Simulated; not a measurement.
```xyz
9

Al   -0.7096    0.4802   -1.2275
C     0.5980   -0.4442    1.0787
Cl   -0.4939   -1.3561   -2.1803
Cl   -2.4628    0.9078   -0.1925
H     0.9029    0.3840    0.4225
Br    0.6360    2.1716   -1.8181
H     0.4851   -0.0310    2.0794
H     1.3878   -1.1920    1.0417
H    -0.3436   -0.9203    0.7960
```

The product side of a reaction path; geometry: PBE0-D4/def2-TZVP.

Theory: RKS PBE0-D4/def2-TZVPP.

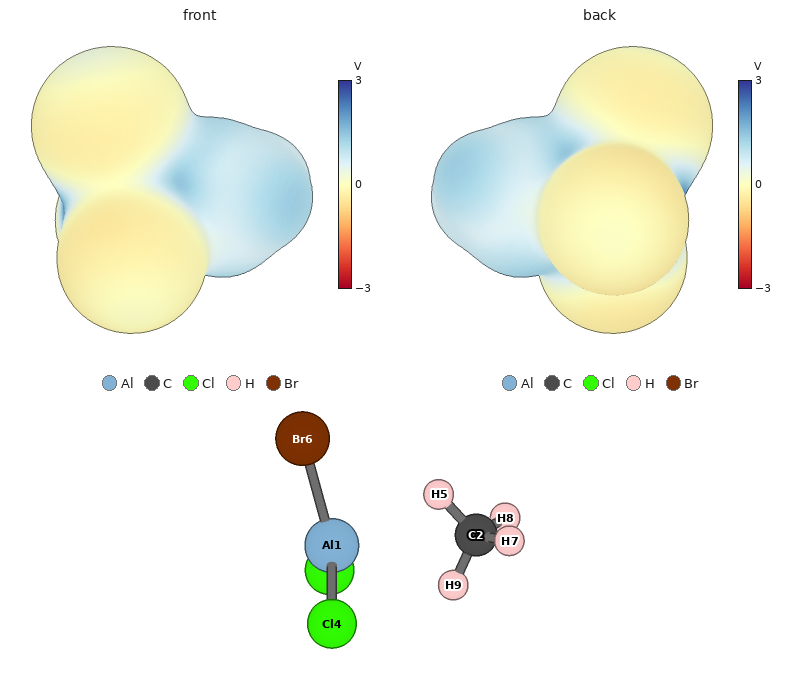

AlBrCl2···CH4. The electrostatic potential painted on the density surface at 0.002 e/bohr³, seen from the front and from behind; red is negative and blue positive. The bare structure is drawn below in the same view.

Where is the surface potential most negative and most positive?

The most negative region (about −0.4 V) lies over Cl3 and Cl4, the most positive (about +2.7 V) over Al1. Br6 shows a σ-hole: about +0.3 V at the tip opposite its bond, against about −0.1 V on its flanks.

Cost: the PBE0-D4/def2-TZVPP run behind this (9 atoms in its input) needed 2.8 s of wall time on 8 threads of Arm Neoverse V1. Command: `dft run in.yaml --threads 8 --pin off --events-out ev --progress --plain --max-ram 19148MiB`. The host was shared, and the program was a development build.
